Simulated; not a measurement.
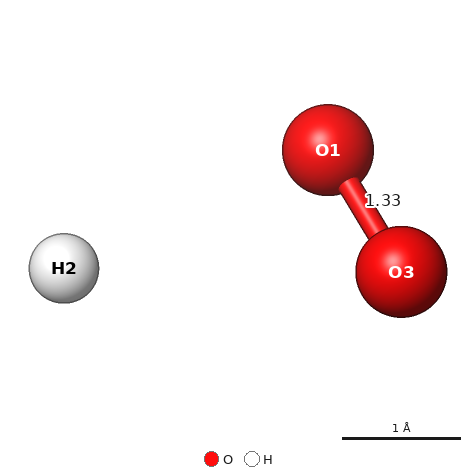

The species is neutral and a spin doublet. Geometry: a fixed input geometry, not necessarily a minimum. Basis: STO-3G. Computed at fixed atoms with the program. R, U and RO name restricted, unrestricted and restricted open-shell orbitals; core potentials come with def2 and Stuttgart sets past Kr, some runs use density fitting (about 1 meV), and each entry rests on the lowest determinant that the runs found.

```xyz
3
charge 0, multiplicity 2
O     0.0000    0.0000    0.0000
H     0.0000    2.5380   -0.6480
O     0.0000    0.0000    1.3300
```

Give total energies (hartree), correlation energies and ⟨S²⟩ of the determinant for RO-CCSD(T) (2 frozen); U-CCSD(T) (2 frozen).

```csv
method,energy (Eh),correlation (mEh),⟨S²⟩
U-CCSD(T) (2 frozen),-148.2183,-115.3,1.75
RO-CCSD(T) (2 frozen),-148.2248,-377.6,0.75
```
